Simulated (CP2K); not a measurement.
Consider isothiazole at its PBE geometry (Å).

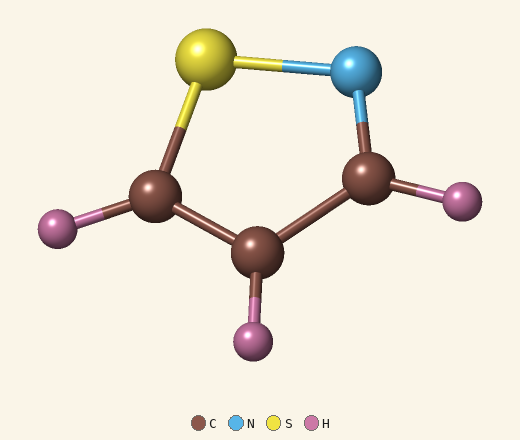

The molecule (carbon brown, nitrogen blue, sulfur yellow, hydrogen pink).

```xyz
8

C    -0.3931   -0.6309   -0.1022
C     1.0014   -0.4879    0.1187
N     1.4598    0.7557    0.2723
S     0.1853    1.8017    0.1502
C    -1.0050    0.6066   -0.1107
H    -0.9086   -1.5775   -0.2450
H     1.7160   -1.3098    0.1723
H    -2.0558    0.8421   -0.2557
```

Method: CP2K XAS_TDP, all-electron GAPW, PBEh(45%), aug-cc-pVDZ, TDA, ZORA, spin–orbit coupling.

Question: Where do the S L₂,₃-edge lines lie, and how strong are they?

Leading lines: S4 166.06 eV. The leading line of an atom is its first one with 35 % of the strongest within 2.5 eV of its lowest line over the strength cut. 

The first six lines of each atom computed with a strength over 0.0003:

```tsv
atom	energy (eV)	states	strength, one atom
S4 (bonded to C and N)	164.54	1	0.0005
	164.57	1	0.0024
	164.91	1	0.0014
	165.64	2	0.0022
	166.06	1	0.0037
	166.77	1	0.0018
```

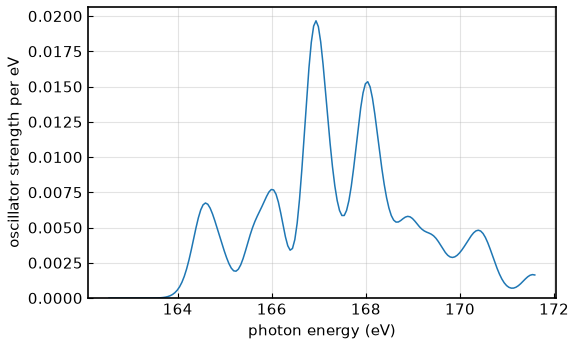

All atoms added, broadened by 0.5 eV.

Lines are vertical, at one geometry, with no vibrational structure. Without a correction of the core level, line positions, and the gaps between valence and Rydberg lines, follow the share of exact exchange. Rydberg lines, and the discretised continuum above threshold, depend on the basis and the box.

Measured cost: 44 s on 2 threads of Arm Neoverse V2, shared host (CP2K, core-level spectrum, PBEh(45%), all-electron, C3H3NS, 8 atoms, basis aug-cc-pVDZ).

[Banner, clock and machine lines of the logs are left out without a mark of their own.]

[Logs are printed without paths, hosts, clocks, repeated set-up lines and the standing remarks that a program may print on its own settings, such as how far it seeks lower states.]

[Hosts, paths, dates, database ids (printed as entryN), source tags and the programs' standing remarks are cut or masked in the printed files.]
